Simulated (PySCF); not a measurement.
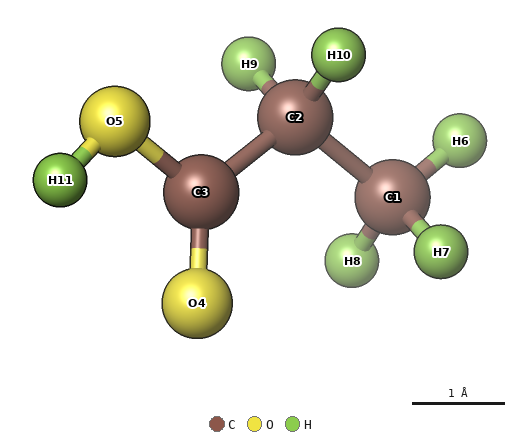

C3H6O2, before the relaxation. Style: ball-and-stick. Shown at a tilt.

The start comes from MMFF94s.

All numbers below come from PBE0-D3(BJ)/def2-SVP geometry optimisation, gas phase (PySCF 2.14.0, density-fitted response routines).

```xyz
11

C    -1.4269    0.2240    0.4124
C    -0.1492   -0.5879    0.2961
C     1.0239    0.2688   -0.0929
O     1.0312    1.4686   -0.3058
O     2.1582   -0.4519   -0.1961
H    -2.2643   -0.4209    0.6960
H    -1.3268    1.0086    1.1698
H    -1.6735    0.7075   -0.5388
H    -0.2791   -1.3648   -0.4644
H     0.0706   -1.0611    1.2588
H     2.8359    0.2092   -0.4501
```

> Predict the outcome.

The energy falls by 4.51 kJ/mol in 9 geometry steps. Largest force component: 1.3 eV/Å at the start, 0.0046 eV/Å at the end. The forces were under the threshold at step 5 (counted from 0), but the run went on from there. The atom that moves furthest after the best rigid fit is H9 (0.046 Å). By element the largest moves are H 0.046 Å, O 0.034 Å, C 0.024 Å. Among the contacts that change: C3–O4 1.219 → 1.203 Å, O5–H11 0.980 → 0.969 Å, C3–O5 1.348 → 1.341 Å, C1–H6 1.094 → 1.099 Å. Bond angles that change, for instance: H9–C2–H10 109.1° → 104.9°, C1–C2–H9 109.4° → 112.1°, C3–O5–H11 103.9° → 106.3°.

Final geometry:

```xyz
11

C    -1.4394    0.2291    0.4117
C    -0.1554   -0.5655    0.2929
C     1.0281    0.2802   -0.0911
O     1.0091    1.4679   -0.2800
O     2.1477   -0.4497   -0.2042
H    -2.2753   -0.4201    0.7085
H    -1.3392    1.0296    1.1585
H    -1.6957    0.7092   -0.5436
H    -0.2354   -1.3732   -0.4540
H     0.1030   -1.0766    1.2358
H     2.8526    0.1690   -0.4495
```

Run time: the PBE0-D3(BJ)/def2-SVP geometry optimisation behind this (11 atoms in its input) took 28 s on one thread (processor not recorded).
